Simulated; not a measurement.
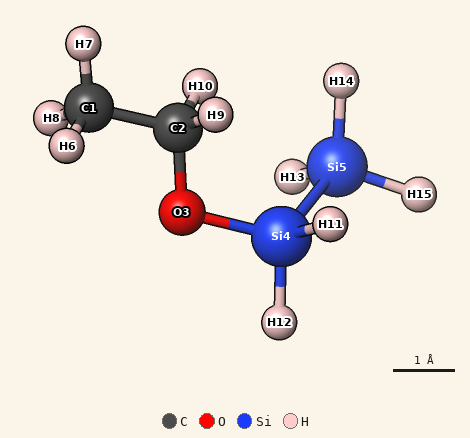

*The starting structure (ball-and-stick view, seen at a tilt; atoms are numbered from 1 in the order of the input).*

**C2H10OSi2: nudged elastic band (part 1 of 2)**

System: C2H10OSi2.
Method: RKS LDA/STO-3G.

It belongs to a series of runs on one base structure; here: band between the two ends. Figures and captions count atoms from 1; the log counts them from 0 in places.

## Input
```yaml
crystal:
  periodic: [false, false, false]
  atoms:
    - { symbol: C, position_ang: [-2.302444, -0.624834, -1.006583] }
    - { symbol: C, position_ang: [-0.933512, -0.615273, -0.29344] }
    - { symbol: O, position_ang: [0.032802, 0.008903, -1.181248] }
    - { symbol: Si, position_ang: [1.576352, 0.01088, -0.409569] }
    - { symbol: Si, position_ang: [1.664969, 1.192458, 1.505213] }
    - { symbol: H, position_ang: [-2.240627, -1.200461, -1.943372] }
    - { symbol: H, position_ang: [-3.065479, -1.083517, -0.357578] }
    - { symbol: H, position_ang: [-2.613332, 0.403832, -1.247734] }
    - { symbol: H, position_ang: [-0.656224, -1.668826, -0.031051] }
    - { symbol: H, position_ang: [-1.037461, -0.066401, 0.678153] }
    - { symbol: H, position_ang: [1.986309, -1.363414, -0.132779] }
    - { symbol: H, position_ang: [2.470102, 0.563577, -1.411171] }
    - { symbol: H, position_ang: [1.283505, 2.57635, 1.304408] }
    - { symbol: H, position_ang: [0.79639, 0.638196, 2.525358] }
    - { symbol: H, position_ang: [3.016651, 1.177832, 2.030593] }
basis:
  gaussian: { orbitals: STO-3G }
hamiltonian:
  xc: lda
neb:
  order_check: false
  images: 5
  f_tol: 0.03
  max_iterations: 60
  final_atoms:
    - { symbol: C, position_ang: [-2.10218053, -0.62205307, -0.94353067] }
    - { symbol: C, position_ang: [-0.80528203, -0.67167333, -0.12947706] }
    - { symbol: O, position_ang: [0.33048414, -0.13660276, -0.92313621] }
    - { symbol: Si, position_ang: [2.0380394, -0.53596817, -0.04043843] }
    - { symbol: Si, position_ang: [1.62795786, 1.11987533, 1.49604892] }
    - { symbol: H, position_ang: [-2.03395647, -1.26900428, -1.83436547] }
    - { symbol: H, position_ang: [-2.93455598, -0.98304731, -0.31778755] }
    - { symbol: H, position_ang: [-2.3220363, 0.40945108, -1.26190811] }
    - { symbol: H, position_ang: [-0.55804845, -1.70596452, 0.2086728] }
    - { symbol: H, position_ang: [-0.8454692, -0.01363525, 0.76546356] }
    - { symbol: H, position_ang: [0.32719434, -0.72573587, -1.76502769] }
    - { symbol: H, position_ang: [2.64617609, 0.4667094, -0.96777408] }
    - { symbol: H, position_ang: [1.02822637, 2.34926101, 0.99285204] }
    - { symbol: H, position_ang: [0.7387893, 0.72152407, 2.57828527] }
    - { symbol: H, position_ang: [2.84266245, 1.54616568, 2.17132269] }
  initial_path:
    images:
      - { positions_ang: [[-2.302444, -0.624834, -1.006583], [-0.933512, -0.615273, -0.29344], [0.032802, 0.008903, -1.181248], [1.576352, 0.01088, -0.409569], [1.664969, 1.192458, 1.505213], [-2.240627, -1.200461, -1.943372], [-3.065479, -1.083517, -0.357578], [-2.613332, 0.403832, -1.247734], [-0.656224, -1.668826, -0.031051], [-1.037461, -0.066401, 0.678153], [1.986309, -1.363414, -0.132779], [2.470102, 0.563577, -1.411171], [1.283505, 2.57635, 1.304408], [0.79639, 0.638196, 2.525358], [3.016651, 1.177832, 2.030593]] }
      - { positions_ang: [[-2.26874587, -0.64734918, -1.00606879], [-0.94284087, -0.71267733, -0.28407058], [0.02869627, -0.0132352, -1.06087866], [1.60341587, -0.02579061, -0.32105691], [1.7155804, 1.26639908, 1.52430895], [-2.19864959, -1.0781278, -1.99305301], [-3.05346571, -1.14781008, -0.45048308], [-2.57781023, 0.40862391, -1.14389102], [-0.66154274, -1.75875426, -0.1333968], [-1.06260879, -0.27248467, 0.72639412], [1.64802786, -1.20847502, -0.37295044], [2.51011011, 0.43672468, -1.34053729], [1.37340895, 2.66518716, 1.22980984], [0.79572673, 0.81062303, 2.57330638], [3.06869861, 1.22644831, 2.08176729]] }
      - { positions_ang: [[-2.23504774, -0.66986436, -1.00555458], [-0.95216975, -0.81008166, -0.27470115], [0.02459054, -0.03537341, -0.94050932], [1.63047974, -0.06246122, -0.23254481], [1.76619181, 1.34034016, 1.5434049], [-2.15667218, -0.95579461, -2.04273402], [-3.04145243, -1.21210317, -0.54338817], [-2.54228846, 0.41341581, -1.04004805], [-0.66686147, -1.84868251, -0.23574259], [-1.08775658, -0.47856835, 0.77463523], [1.30974671, -1.05353604, -0.61312188], [2.55011822, 0.30987235, -1.26990358], [1.4633129, 2.75402431, 1.15521167], [0.79506346, 0.98305005, 2.62125477], [3.12074622, 1.27506463, 2.13294158]] }
      - { positions_ang: [[-2.20134961, -0.69237954, -1.00504037], [-0.96149862, -0.90748599, -0.26533173], [0.02048481, -0.05751161, -0.82013998], [1.65754361, -0.09913182, -0.14403272], [1.81680321, 1.41428124, 1.56250085], [-2.11469476, -0.83346141, -2.09241503], [-3.02943914, -1.27639625, -0.63629325], [-2.5067667, 0.41820772, -0.93620507], [-0.67218021, -1.93861077, -0.33808839], [-1.11290438, -0.68465202, 0.82287635], [0.97146557, -0.89859706, -0.85329332], [2.59012634, 0.18302003, -1.19926987], [1.55321686, 2.84286147, 1.08061351], [0.7944002, 1.15547708, 2.66920315], [3.17279383, 1.32368094, 2.18411587]] }
      - { positions_ang: [[-2.16829325, -0.66893739, -0.98453714], [-0.90942643, -0.82888177, -0.22004684], [0.12381792, -0.08387533, -0.85447205], [1.78437554, -0.24474394, -0.10950129], [1.75385476, 1.31614593, 1.54035021], [-2.087782, -0.97864237, -2.00639851], [-2.99781142, -1.17861327, -0.53012468], [-2.4451899, 0.41528884, -1.04477275], [-0.63413629, -1.86106202, -0.15583466], [-1.02375932, -0.46097977, 0.80373875], [0.75670849, -0.84097666, -1.15720477], [2.60880959, 0.27758315, -1.12210461], [1.37822003, 2.67832798, 1.05135969], [0.77586323, 1.01082608, 2.63889719], [3.06275004, 1.39784252, 2.17985147]] }
      - { positions_ang: [[-2.13523689, -0.64549523, -0.96403391], [-0.85735423, -0.75027755, -0.17476195], [0.22715103, -0.11023904, -0.88880413], [1.91120747, -0.39035605, -0.07496986], [1.69090631, 1.21801063, 1.51819957], [-2.06086923, -1.12382332, -1.92038199], [-2.9661837, -1.08083029, -0.42395612], [-2.3836131, 0.41236996, -1.15334043], [-0.59609237, -1.78351327, 0.02641907], [-0.93461426, -0.23730751, 0.78460116], [0.54195142, -0.78335627, -1.46111623], [2.62749284, 0.37214628, -1.04493935], [1.2032232, 2.51379449, 1.02210587], [0.75732626, 0.86617507, 2.60859123], [2.95270625, 1.4720041, 2.17558708]] }
      - { positions_ang: [[-2.10218053, -0.62205307, -0.94353067], [-0.80528203, -0.67167333, -0.12947706], [0.33048414, -0.13660276, -0.92313621], [2.0380394, -0.53596817, -0.04043843], [1.62795786, 1.11987533, 1.49604892], [-2.03395647, -1.26900428, -1.83436547], [-2.93455598, -0.98304731, -0.31778755], [-2.3220363, 0.40945108, -1.26190811], [-0.55804845, -1.70596452, 0.2086728], [-0.8454692, -0.01363525, 0.76546356], [0.32719434, -0.72573587, -1.76502769], [2.64617609, 0.4667094, -0.96777408], [1.02822637, 2.34926101, 0.99285204], [0.7387893, 0.72152407, 2.57828527], [2.84266245, 1.54616568, 2.17132269]] }
```

Machine: 1 thread of Arm Neoverse V2, 24 GiB of memory available, shared host.

Launched with:
```bash
dft run input.yaml --threads 1 --pin off --max-ram 2048MiB --backend cpu --events-out ev --progress --plain --runs-dir out
```

## The program's output
```
Engine: dft, aarch64-unknown-linux-gnu
Functional definition: SPW92
  exchange = slater_x
  correlation = pw_c
601 factors; integrals over basis functions are off by at most 1.5e-5 eV
mean field evaluation 1: about -19699.4234 eV, gradient 2.5e1 eV
mean field evaluation 2: about -19695.2001 eV, gradient 4.7e1 eV
mean field evaluation 4: about -19701.4862 eV, gradient 1.7e0 eV
mean field evaluation 8: about -19701.3714 eV, gradient 7.5e-2 eV
mean field -19701.37137120 eV, -724.0120438223 hartree, gradient 2.3e-5 eV, S^2 0.000000; 0 other end points of the search recorded, 0 dependent functions left out
the calculation of the forces begins
reference -19701.37139759 eV, -724.0120447922 hartree; 29, 29 occupied and 14, 14 virtual orbitals, 601 factors
608 factors; integrals over basis functions are off by at most 3.2e-5 eV
mean field evaluation 16: about -19697.8329 eV, gradient 1.7e1 eV
mean field -19698.81340553 eV, -723.9180403178 hartree, gradient 6.3e-5 eV, S^2 0.000000; 0 other end points of the search recorded, 0 dependent functions left out
[... from here on the field's lines of each further geometry are left out, up to the last ...]
NEB iter   1: max|band force component| = 1.736e1 eV/Å  barrier→ = 5.3907 eV  barrier← = 2.8327 eV  Δτ_max = 0.2000 Å  (159 SCF iters)
NEB iter   2: max|band force component| = 5.579e0 eV/Å  barrier→ = 3.5713 eV  barrier← = 1.0133 eV  Δτ_max = 0.1987 Å  (131 SCF iters)
NEB iter   3: max|band force component| = 2.186e0 eV/Å  barrier→ = 3.0111 eV  barrier← = 0.4532 eV  Δτ_max = 0.1997 Å  (127 SCF iters)
NEB iter   4: max|band force component| = 1.127e0 eV/Å  barrier→ = 2.8887 eV  barrier← = 0.3307 eV  Δτ_max = 0.2000 Å  (127 SCF iters)
NEB iter   5: max|band force component| = 1.438e0 eV/Å  barrier→ = 2.8463 eV  barrier← = 0.2883 eV  Δτ_max = 0.1972 Å  (124 SCF iters)
NEB iter   6: max|band force component| = 6.025e-1 eV/Å  barrier→ = 2.8099 eV  barrier← = 0.2519 eV  Δτ_max = 0.1978 Å  (126 SCF iters)
NEB iter   7: max|band force component| = 5.114e-1 eV/Å  barrier→ = 2.7744 eV  barrier← = 0.2165 eV  Δτ_max = 0.2000 Å  (123 SCF iters)
NEB iter   8: max|band force component| = 6.959e-1 eV/Å  barrier→ = 2.7130 eV  barrier← = 0.1551 eV  Δτ_max = 0.0999 Å  (124 SCF iters)
NEB iter   9: max|band force component| = 4.144e-1 eV/Å  barrier→ = 2.6575 eV  barrier← = 0.0995 eV  CI = image 4  Δτ_max = 0.0983 Å  (127 SCF iters)
NEB iter  10: max|band force component| = 1.049e0 eV/Å  barrier→ = 2.7345 eV  barrier← = 0.1765 eV  CI = image 4  Δτ_max = 0.0501 Å  (129 SCF iters)
NEB iter  11: max|band force component| = 7.907e-1 eV/Å  barrier→ = 2.7393 eV  barrier← = 0.1813 eV  CI = image 4  Δτ_max = 0.1007 Å  (128 SCF iters)
NEB iter  12: max|band force component| = 4.092e-1 eV/Å  barrier→ = 2.7590 eV  barrier← = 0.2011 eV  CI = image 4  Δτ_max = 0.1367 Å  (127 SCF iters)
NEB iter  13: max|band force component| = 6.565e-1 eV/Å  barrier→ = 2.8168 eV  barrier← = 0.2588 eV  CI = image 4  Δτ_max = 0.0682 Å  (126 SCF iters)
NEB iter  14: max|band force component| = 5.139e-1 eV/Å  barrier→ = 2.8249 eV  barrier← = 0.2669 eV  CI = image 4  Δτ_max = 0.0881 Å  (125 SCF iters)
NEB iter  15: max|band force component| = 5.330e-1 eV/Å  barrier→ = 2.8561 eV  barrier← = 0.2981 eV  CI = image 4  Δτ_max = 0.1107 Å  (122 SCF iters)
NEB iter  16: max|band force component| = 3.933e-1 eV/Å  barrier→ = 2.8490 eV  barrier← = 0.2910 eV  CI = image 4  Δτ_max = 0.1379 Å  (121 SCF iters)
NEB iter  17: max|band force component| = 1.364e0 eV/Å  barrier→ = 2.8587 eV  barrier← = 0.3007 eV  CI = image 4  Δτ_max = 0.0677 Å  (126 SCF iters)
NEB iter  18: max|band force component| = 1.909e-1 eV/Å  barrier→ = 2.8383 eV  barrier← = 0.2804 eV  CI = image 4  Δτ_max = 0.1357 Å  (120 SCF iters)
NEB iter  19: max|band force component| = 6.499e-1 eV/Å  barrier→ = 2.8367 eV  barrier← = 0.2787 eV  CI = image 4  Δτ_max = 0.0683 Å  (120 SCF iters)
NEB iter  20: max|band force component| = 2.987e-1 eV/Å  barrier→ = 2.8359 eV  barrier← = 0.2779 eV  CI = image 4  Δτ_max = 0.0941 Å  (111 SCF iters)
NEB iter  21: max|band force component| = 5.358e-1 eV/Å  barrier→ = 2.8358 eV  barrier← = 0.2779 eV  CI = image 4  Δτ_max = 0.0467 Å  (128 SCF iters)
NEB iter  22: max|band force component| = 7.790e-2 eV/Å  barrier→ = 2.8346 eV  barrier← = 0.2766 eV  CI = image 4  Δτ_max = 0.0243 Å  (127 SCF iters)
NEB iter  23: max|band force component| = 8.145e-2 eV/Å  barrier→ = 2.8342 eV  barrier← = 0.2762 eV  CI = image 4  Δτ_max = 0.0121 Å  (100 SCF iters)
the calculation of the forces begins
reference -19698.78901622 eV, -723.9171440273 hartree; 29, 29 occupied and 14, 14 virtual orbitals, 610 factors
609 factors; integrals over basis functions are off by at most 1.7e-5 eV
mean field evaluation 960: about -19698.6643 eV, gradient 5.1e-1 eV
mean field -19698.53737067 eV, -723.9078962239 hartree, gradient 1.5e-5 eV, S^2 0.000000; 1 other end points of the search recorded, 0 dependent functions left out
the calculation of the forces begins
reference -19698.53739631 eV, -723.9078971663 hartree; 29, 29 occupied and 14, 14 virtual orbitals, 609 factors
NEB iter  24: max|band force component| = 2.895e-2 eV/Å  barrier→ = 2.8340 eV  barrier← = 0.2760 eV  CI = image 4  Δτ_max = 0.0000 Å  (213 SCF iters)
```

Run time: the LDA/STO-3G path search behind this (15 atoms in its input) took 3.9 min (wall time) on one thread of Arm Neoverse V2. The machine was shared, so the time is rough. The program was a development build.
